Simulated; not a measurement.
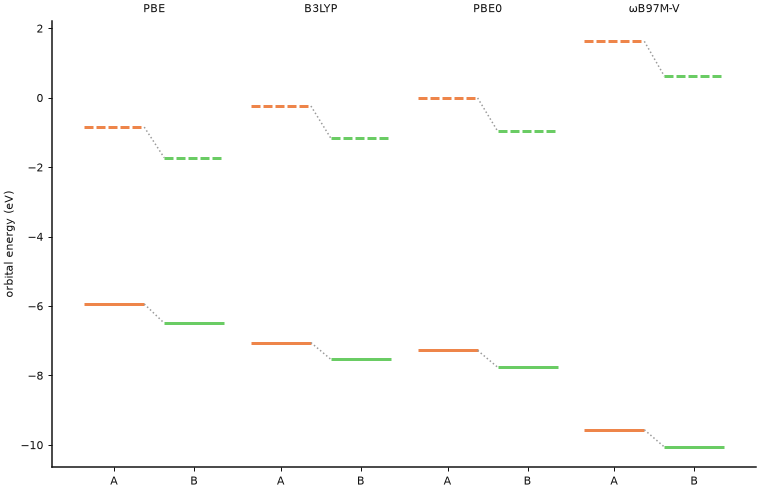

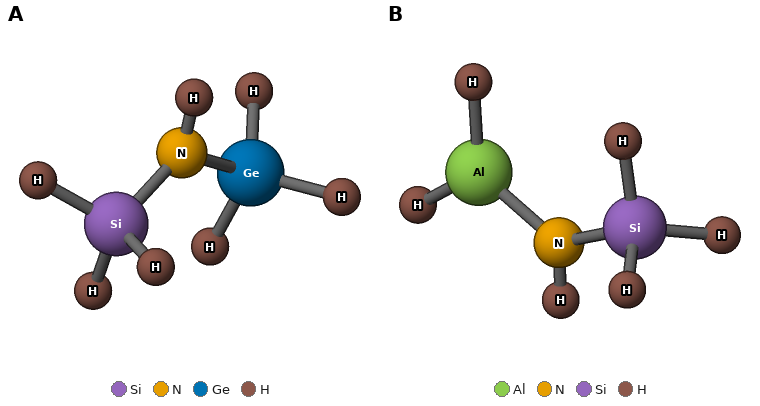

One change: A, GeSiNH₇ (SMILES [SiH3][NH][GeH3]), becomes B, AlSiNH₆ (SMILES [AlH2][NH][SiH3]). GeH₃ on N is replaced by AlH₂. HOMO (solid) and LUMO (dashed) computed in def2-TZVPP at PBE0-D4/def2-TZVP geometries, both minima by their frequencies, gas phase. Empty levels above zero depend strongly on the basis.

Question: What does the change do to HOMO and LUMO?

Answer: PBE: the HOMO falls by 0.55 eV, the LUMO falls by 0.88 eV, and the separation goes from 5.10 to 4.76 eV. B3LYP: the HOMO falls by 0.48 eV, the LUMO falls by 0.93 eV, and the separation goes from 6.81 to 6.37 eV. PBE0: the HOMO falls by 0.49 eV, the LUMO falls by 0.96 eV, and the separation goes from 7.27 to 6.80 eV. ωB97M-V: the HOMO falls by 0.50 eV, the LUMO falls by 1.00 eV, and the separation goes from 11.19 to 10.68 eV.

Question: Do the functionals agree on the effect?

Answer: They agree on the direction for both levels; the HOMO shift lies between −0.55 and −0.48 eV and the LUMO shift between −1.00 and −0.88 eV, while the separations themselves differ by up to 6.1 eV between functionals.
